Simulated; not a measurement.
# BN on SnSe₂: where the band edges lie

One sheet of BN on one of SnSe₂, 9 cells of the first on 4 of the second, each strained by 0.78 %. The atoms are relaxed. Colours show on which sheet each state lies. Wave vectors are those of the upper sheet's zone, so the lower sheet's bands appear as copies of varying weight. Calculated with the PBEsol functional (a plane-wave cutoff of 420 eV and 6 × 6 × 1 k-points). Zero is the highest filled state on the path.

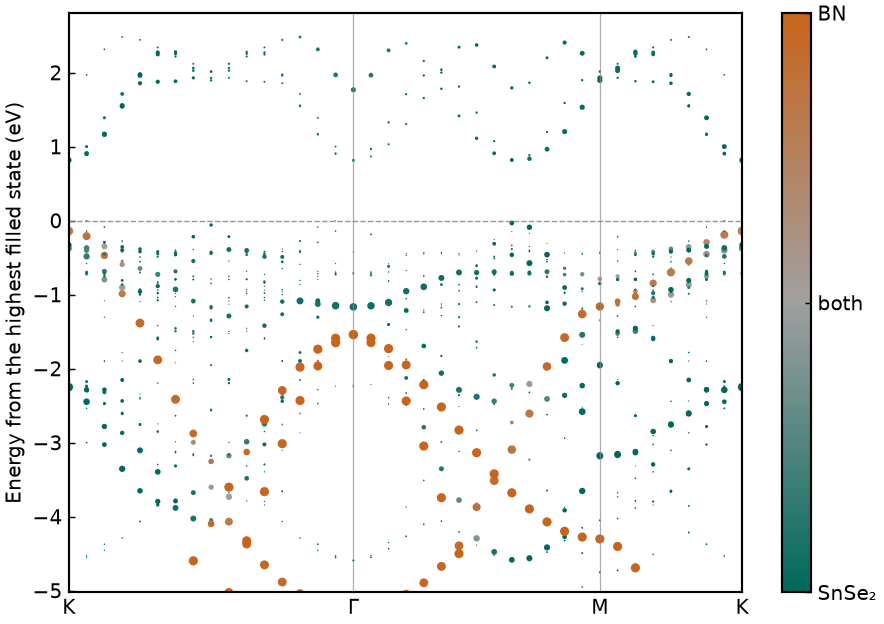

The highest filled state on the path and the lowest empty one both lie mostly on SnSe₂. The gap between them is 0.81 eV, which PBEsol as a rule makes too small. Both edges belong to SnSe₂, so electrons and holes would gather there: a type-I line-up. The functional's gap error differs between the two materials, which can move close edges past each other. On the mesh of k-points the gap is smaller, 0.76 eV, so an edge lies off this path. The run has no spin–orbit coupling, which matters for Se and Sn.

Cost of the run (SCF, states at listed k-points and DOS, PBEsol, Sn4B9Se8N9, 30 atoms, k-mesh 6×6×1, cutoff 420 eV): 3.5 min of wall time on 8 threads of Arm Neoverse V2, shared host.
